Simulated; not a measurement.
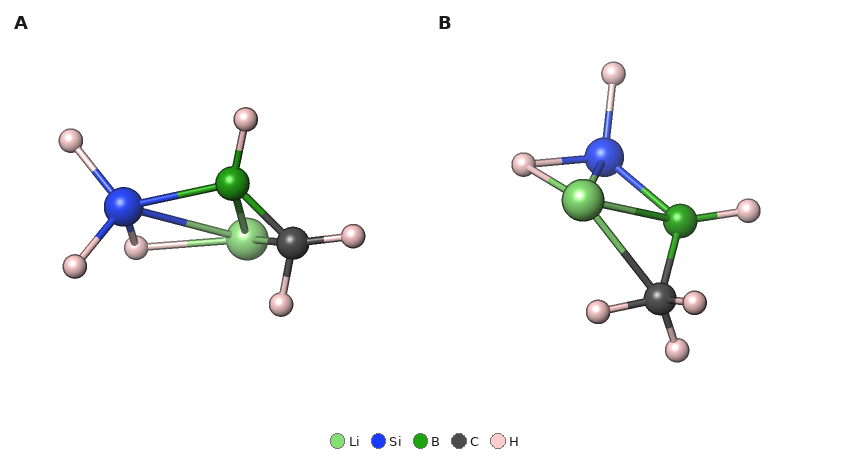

2 stationary structures of one formula. Geometries: PBE0-D4/def2-TZVP. Electronic energies: PBE0-D4/def2-TZVP, without zero-point energy. No frequency run is at hand to confirm each as a minimum. Each is one conformer, not always the lowest.

### Rank them by energy, lowest first.

A is lowest; B lies 37.9 kJ/mol above it.

Give E(B) − E(A) in kJ/mol at these levels too: PBE-D4/def2-TZVPP; ωB97M-V/def2-TZVPP; B3LYP-D4/def2-TZVPP; RHF-CCSD(T) (frozen core)/def2-TZVPP; PBE0-D4/def2-TZVPP; r2SCAN-D4/def2-TZVPP; PBE0-D4/def2-TZVP.

```tsv
level	E(B) − E(A) (kJ/mol)
PBE-D4/def2-TZVPP	+32.9
ωB97M-V/def2-TZVPP	+48.9
B3LYP-D4/def2-TZVPP	+47.8
RHF-CCSD(T) (frozen core)/def2-TZVPP	+44.3
PBE0-D4/def2-TZVPP	+37.2
r2SCAN-D4/def2-TZVPP	+37.7
PBE0-D4/def2-TZVP	+37.9
```

Time and hardware: 14 timed runs behind this (inputs of 10 atoms) took 2.5 to 60 s of wall time each (median 4.9 s), on 2 threads of Arm Neoverse V2. The hosts were shared, and the program was a development build.
